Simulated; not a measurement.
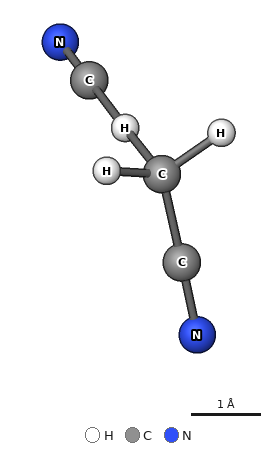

This is the input geometry for a constrained relaxation of C₃H₃N₂ (multiplicity 2). Style: ball-and-stick. Shown from a free direction.

The reaction that was planned forms H1–C5 and breaks H1–C2 (atoms numbered from 1 in input order).

These are results of an electronic-structure code, UKS PBE0-D4/def2-SVP, not measurements.

The input:
```yaml
crystal:
  periodic: [false, false, false]
  atoms:
    - {symbol: H, position_ang: [-0.468000, 0.231300, -0.402300]}
    - {symbol: C, position_ang: [0.298500, 0.380500, 0.754000]}
    - {symbol: C, position_ang: [1.109500, -0.758700, 0.795400]}
    - {symbol: N, position_ang: [1.763900, -1.704600, 0.816400]}
    - {symbol: C, position_ang: [-1.232800, 0.107900, -1.559500]}
    - {symbol: N, position_ang: [-1.848500, -0.002300, -2.511100]}
    - {symbol: H, position_ang: [-0.448600, 0.436800, 1.536800]}
    - {symbol: H, position_ang: [0.826000, 1.309100, 0.570300]}
basis:
  gaussian: {orbitals: def2-SVP}
magnetization: {spin_polarized: true, initial_magnetization: 1}
hamiltonian: {xc: pbe0, dispersion: d4}
relax: {f_tol: 0.08, max_steps: 120, escape_saddle: false, constraints: [{distance: [0, 4]}, {distance: [0, 1]}]}
```

> Predict the outcome.

The optimiser took 4 steps. The atom that moves furthest after the best rigid fit is N4 (0.099 Å). By element the largest moves are N 0.099 Å, H 0.091 Å, C 0.062 Å. Among the contacts that change: C5–N6 1.139 → 1.161 Å, C3–N4 1.150 → 1.165 Å, C2–H7 1.084 → 1.096 Å, C2–C3 1.399 → 1.410 Å. Among the angles between lasting bonds that change: H1–C2–H7 103.0° → 98.2°, C2–H1–C5 178.9° → 176.3°. The run took of the order of 25 core-seconds on a shared host.

Final geometry:

```xyz
8

H    -0.4441    0.2060   -0.4072
C     0.3148    0.3596    0.7535
C     1.1504   -0.7731    0.8395
N     1.8280   -1.7194    0.8901
C    -1.2398    0.1326   -1.5476
N    -1.8993    0.0695   -2.5009
H    -0.5101    0.4155    1.4738
H     0.8001    1.3093    0.4987
```

After the run, drawn alike:

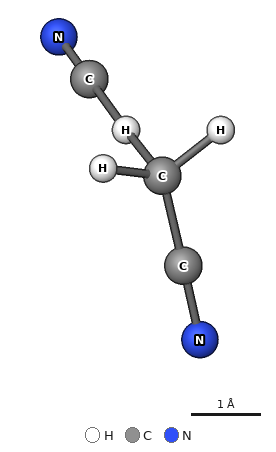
